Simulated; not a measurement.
## PbSe: single-point calculation

PbSe (2 atoms in the cell), computed with DFT, PBE, plane waves, PAW, no spin polarisation.

The structure was built on a prototype by a generator; it need not be a known phase.

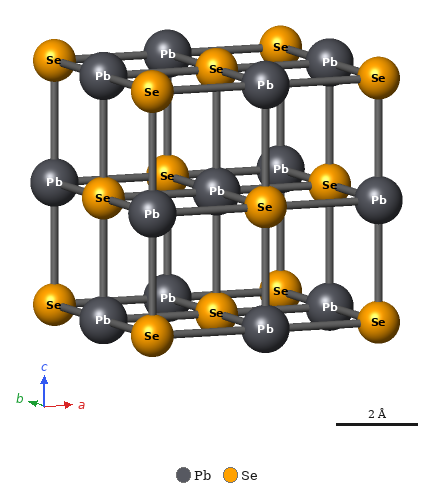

*The input geometry (ball-and-stick view of the cell 4 times as large as that of the calculation, set on its symmetry axes, seen slightly off an axis).*

Near neighbours in the crystal (not all of them lie inside the picture): Pb has 6 Se at 3.06 Å; Se has 6 Pb at 3.06 Å.

**Input file**
```yaml
crystal:
  lattice:
    - [0.0, 3.0621516472, 3.0621516472]
    - [3.0621516472, 0.0, 3.0621516472]
    - [3.0621516472, 3.0621516472, 0.0]
  atoms:
    - { symbol: Pb, position: [0.5, 0.5, 0.5] }
    - { symbol: Se, position: [0.0, 0.0, 0.0] }
basis:
  ecutwfc: 420
  ecutrho_ratio: 4
kpoints:
  mp_grid: { grid: [10, 10, 10] }
hamiltonian:
  xc: pbe
scf:
  occupations: { method: gaussian, width: 0.05 }
output:
  forces: true
  stress: true
  write_density: true
  write_potential: true
  elf: true
  volumetric_format: npy
accuracy: high
```

Machine: 4 threads of Intel Xeon @ 2.50GHz (Skylake/Cascade Lake), 12 GiB of memory available, shared host.

Run as:
```bash
dft run input.yaml --threads 4 --pin off --max-ram 9216MiB --backend cpu --events-out ev --progress --plain --runs-dir out
```

**The program's output**
```
Engine: dft, x86_64-unknown-linux-gnu
Pseudopotentials: kind: paw
Pseudopotential: Pb, paw, valence charge 14, recommended cutoff 420 eV (normal), Pb.paw
Pseudopotential: Se, paw, valence charge 16, recommended cutoff 420 eV (normal), Se.paw
Functional definition: PBE
  parameter kappa = 0.804
  parameter beta = 0.06672455060314922
  exchange = pbe_x(kappa = kappa, mu = beta*pi^2/3)
  correlation = pbe_c(beta = beta)
Crystal: 2 atoms, lattice volume = 57.426 Å³
Basis set: ecut = 420 eV, 1139 PW (Γ), exchange–correlation on 72×72×72 points (8 copies of the dense FFT grid, shifted against one another)
Bands: 19, of which v1, the nominal top of the filled ones, is band 15 counted from 1 (14 counted from 0)
Symmetry: 48 space group operations
Space group: Fm-3m (ITA 225), of the structure as read, at distance tolerance 3.9e-5 Å
k-points: 47 of 1000
Non-local potential: Pb, projectors of the file, l = 0: 2, l = 1: 2, l = 2: 2, l = 3: 2
Non-local potential: Se, projectors of the file, l = 0: 2, l = 1: 2, l = 2: 3, l = 3: 1
PAW form: soft (Blöchl's): semilocal exchange-correlation on the pseudo side does not see the compensation charge
PAW one-centre angular grid: Pb, 590 points (default); XC on 64 Gauss nodes
PAW one-centre angular grid: Se, 590 points (default); XC on 64 Gauss nodes
Initial density: superposition of atomic densities (neutral atoms: chi_scale 0, normalization atom), corrected by the library's trained network
Initial wavefunctions: pseudopotential atomic-orbital guess
Functional: x = pbe(κ = 0.804, μ = 0.2195149727645171), c = pbe(β = 0.06672455060314922)
SCF iter   1: F=—  HF=-17376.604470 eV  |F-HF|=—  |Δ(HF+E_count)|=         —  Δρ=5.95e-4  dr2=2.26e-4  ethr=1.77e-3  ⟨swp⟩=6.0  Hψ=4345  notcnv=0
preconditioner: auto → none  [insulator: Δε(μ)=0.293 eV  Ē_g=15.315 eV  σ=0.050 eV  W_gap=1.00  n_scr=14 (ndim 8)  ℏωp=21.9 eV  f_vac=0.021  D(μ)=0.00/eV (n_scr^D=0)  ε∞_Penn≈3.0]
SCF iter   2: F=—  HF=-17376.603522 eV  |F-HF|=—  |Δ(HF+E_count)|=   9.48e-4  Δρ=3.73e-4  dr2=4.17e-5  ethr=7.54e-7  ⟨swp⟩=2.2  Hψ=1993  notcnv=0
SCF iter   3: F=—  HF=-17376.603531 eV  |F-HF|=—  |Δ(HF+E_count)|=   9.16e-6  Δρ=1.92e-4  dr2=1.04e-5  ethr=1.39e-7  ⟨swp⟩=2.0  Hψ=1598  notcnv=0
SCF iter   4: F=—  HF=-17376.603549 eV  |F-HF|=—  |Δ(HF+E_count)|=   1.87e-5  Δρ=6.78e-5  dr2=3.41e-6  ethr=3.46e-8  ⟨swp⟩=2.0  Hψ=1596  notcnv=0
SCF iter   5: F=—  HF=-17376.603548 eV  |F-HF|=—  |Δ(HF+E_count)|=   1.40e-6  Δρ=2.18e-5  dr2=3.02e-7  ethr=1.14e-8  ⟨swp⟩=2.0  Hψ=1348  notcnv=0
iter 6 met the thresholds in force, and the SCF goes on for the forces or the stress (scf.convergence.dr2_threshold)
SCF iter   6: F=-17376.603548 eV  HF=-17376.603548 eV  |F-HF|=2.40e-9  |Δ(HF+E_count)|=   1.50e-7  Δρ=2.88e-6  dr2=3.45e-9  ethr=3.33e-10  ⟨swp⟩=9.1  Hψ=6450  notcnv=0
SCF iter   7: F=—  HF=-17376.603548 eV  |F-HF|=—  |Δ(HF+E_count)|=  3.60e-10  Δρ=5.57e-7  dr2=2.03e-10  ethr=1.15e-11  ⟨swp⟩=2.0  Hψ=1359  notcnv=0
SCF iter   8: F=-17376.603548 eV  HF=-17376.603548 eV  |F-HF|=1.09e-11  |Δ(HF+E_count)|=  1.06e-10  Δρ=1.37e-7  dr2=9.91e-12  ethr=1.00e-12  ⟨swp⟩=6.2  Hψ=4093  notcnv=0
SCF 1 converged in 8 iterations: F = -17376.603548 eV  dr2 = 9.91e-12
  greatest PAW one-centre occupation: 1.000 electrons in one spin orbital (limit 2), on the Se atom at site 1 (counted from 0), in its partial waves of l = 2
```

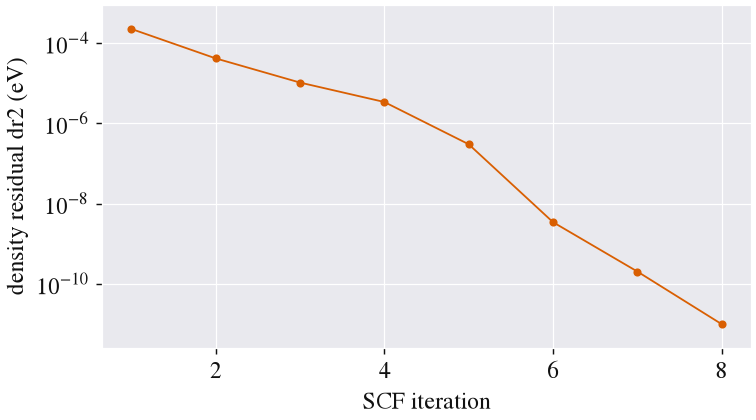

*Convergence of the self-consistent field: density residual dr2 against the SCF iteration.*

The residual falls at every step.

```
SCF converged after 8 iterations
Free energy (F): -17376.603548 eV
Harris-Foulkes:  -17376.603548 eV  (|F-HF|=1.09e-11)
Internal energy: -17376.603548 eV  (E = F + TS)
E sigma→0 (E₀):  -17376.603548 eV
Entropy (-TS):   -0.000000 eV (-0.000 meV/atom)
Fermi energy:    9.155210 eV
--- Per-component energies (eV) ---
  E_band       = -425.622100
  E_kinetic    = 406.235454
  E_local      = -3529.920353  (includes V_loc(G=0)·N_el)
  E_nonlocal   = -245.941299
  E_hartree    = 1643.745768
  E_xc         = -325.836104
  E_vxc        = -231.550023  (∫ρ·V_xc dr)
  E_paw        = -12314.656165  (= ΣΔE_a)
  E_vpaw       = -111.937070  (= ΣTr[D̂ρ^β])
  E_aug_tail   = -0.000500  (compensation charges beyond the density's cutoff)
  E_ewald      = -3010.230349
  E_smearing   = -0.000000  (= −TS)
  E_closure    = 0.000000  (closes the sum)
  Σ components = -17376.603548   (vs F -17376.603548, Δ=0.00e0)
--- Forces (eV/Å), atoms counted from 1 ---
  atom   1  Pb     0.00000000    -0.00000000    -0.00000000
  atom   2  Se    -0.00000000     0.00000000     0.00000000
  max |Σ_I F_I| component: 1.67e-28 eV/Å
--- Stress (GPa, compression-positive) ---
        2.352834      -0.000000       0.000000
       -0.000000       2.352834      -0.000000
        0.000000      -0.000000       2.352834
  P = ⅓ Tr σ = 2.3528 GPa (23.528 kbar)
--- Band table (eV; the first three rows and the last of 47) ---
  k-point 0: bands = ["-38.2087", "-38.2087", "-38.2063", "-38.2063", "-38.2063", "-7.8356", "-7.8356", "-7.8356", "-7.8316", "-7.8316", "-4.5782", "2.7075", "7.1317", "7.1317", "7.1317", "13.7147", "13.7147", "13.7147", "15.5308"]
  k-point 1: bands = ["-38.2087", "-38.2087", "-38.2063", "-38.2063", "-38.2063", "-7.8353", "-7.8353", "-7.8352", "-7.8311", "-7.8311", "-4.5022", "2.4477", "7.1579", "7.1579", "7.3160", "12.9585", "13.2498", "13.2498", "15.3876"]
  k-point 2: bands = ["-38.2087", "-38.2087", "-38.2063", "-38.2063", "-38.2063", "-7.8408", "-7.8408", "-7.8343", "-7.8235", "-7.8235", "-4.2859", "1.8179", "7.2358", "7.2358", "7.7323", "11.7357", "12.3615", "12.3615", "15.3744"]
  k-point 46: bands = ["-38.2087", "-38.2086", "-38.2063", "-38.2063", "-38.2062", "-7.9267", "-7.8328", "-7.8296", "-7.8135", "-7.7911", "-3.1238", "1.0555", "4.5350", "5.0576", "7.8439", "11.3493", "13.6107", "14.2866", "15.9777"]
```

**File rho_z.tsv**
```
# z_ang	rho[e/angstrom^3]
# format = dft-planar-average/11
# lattice	0.000000000	3.062151647	3.062151647
# lattice	3.062151647	0.000000000	3.062151647
# lattice	3.062151647	3.062151647	0.000000000
# sites	2
# site	82	3.062151647	3.062151647	3.062151647
# site	34	0.000000000	0.000000000	0.000000000
0.000000	1.230540e0
0.120293	1.150449e0
0.240585	9.494700e-1
0.360878	7.131658e-1
0.481171	5.127156e-1
0.601463	3.747476e-1
0.721756	2.927504e-1
0.842049	2.503450e-1
0.962341	2.342056e-1
1.082634	2.368229e-1
1.202927	2.558042e-1
1.323219	2.919354e-1
1.443512	3.458271e-1
1.563805	4.150540e-1
1.684097	4.939358e-1
1.804390	5.743140e-1
1.924683	6.454005e-1
2.044976	6.948526e-1
2.165268	7.126155e-1
2.285561	6.948526e-1
2.405854	6.454005e-1
2.526146	5.743140e-1
2.646439	4.939358e-1
2.766732	4.150540e-1
2.887024	3.458271e-1
3.007317	2.919354e-1
3.127610	2.558042e-1
3.247902	2.368229e-1
3.368195	2.342056e-1
3.488488	2.503450e-1
3.608780	2.927504e-1
3.729073	3.747476e-1
3.849366	5.127156e-1
3.969658	7.131658e-1
4.089951	9.494700e-1
4.210244	1.150449e0
```

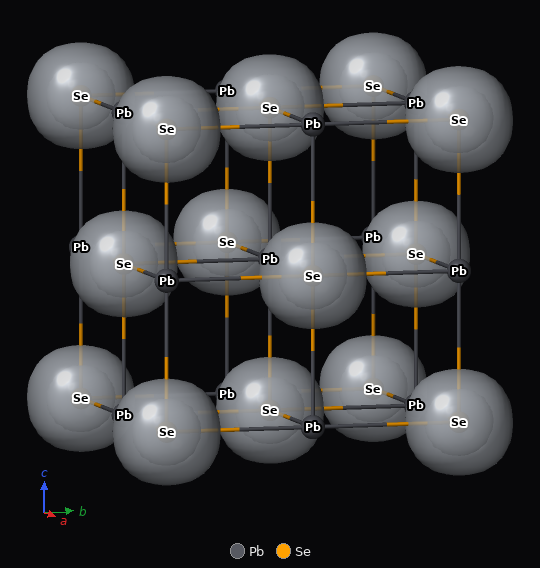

*Isosurface of the ELF at 0.75 (grey), seen slightly off an axis. Only the valence region is drawn (cores and ρ < 0.01 e/Å³ removed). Sticks mark near contacts. The outline is the cell set on symmetry axes.*

Along the contacts the grid gives the following. Pb–Se (3.06 Å): the ELF peaks at about 0.80 in the valence shell of Se, 0.8 Å from its nucleus, and drops to about 0.25 between the two atoms. The fields are those of the smooth PAW valence density.

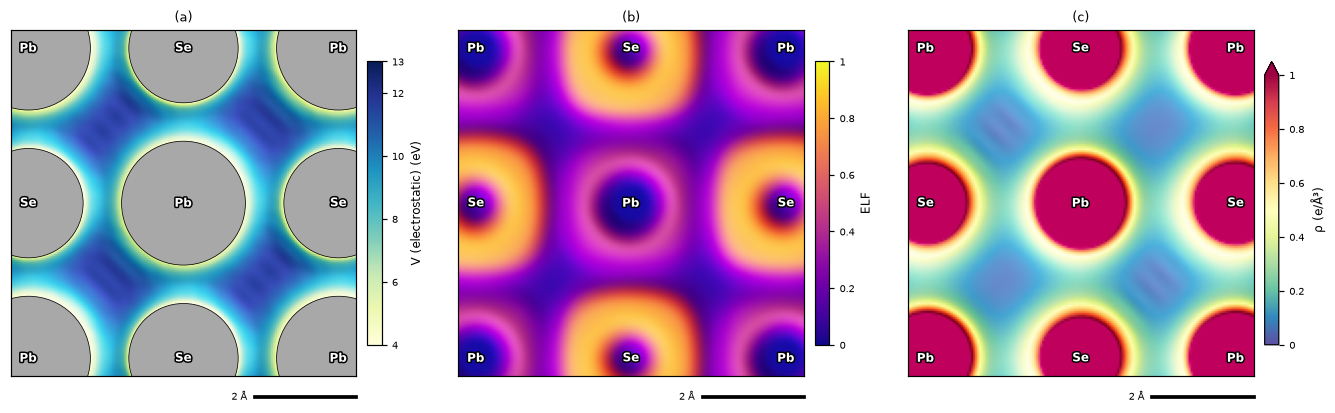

*(a) electrostatic potential energy of an electron; (b) ELF; (c) valence electron density on the (100) plane of the conventional cell. Grey discs, where drawn, cover atomic cores.*

The section cuts through Pb and Se sites. Pb–Se (3.06 Å): ρ is about 0.21 e/Å³ halfway; the ELF peaks at about 0.80 in the valence shell of Se, 0.8 Å from its nucleus, and drops to about 0.25 between the two atoms. Away from the nuclei the density in this plane falls to 0.05 e/Å³ at its lowest. Outside the cores the potential energy rises away from the atoms and is highest about 2.0 Å from the nearest atoms; outside the discs it spans about 8 eV, and its zero is arbitrary.

**Key numbers**

| quantity | value |
| --- | --- |
| outcome | converged |
| space group (tolerance 0.01 Å) | Fm-3m (225) |
| electrons treated | 30 |
| free energy | −17376.6035 eV |
| Fermi energy | 9.155 eV |
| pressure | 2.35 GPa |
| largest force (length of the vector) | under 0.001 eV/Å |
| wall time | 2 s (CPU time 6.4 s) |
| peak memory | 0.47 GiB |

**Remarks**

Settings chosen away from the usual ones: accuracy = "high". Spin–orbit coupling is left out, which matters for Pb.
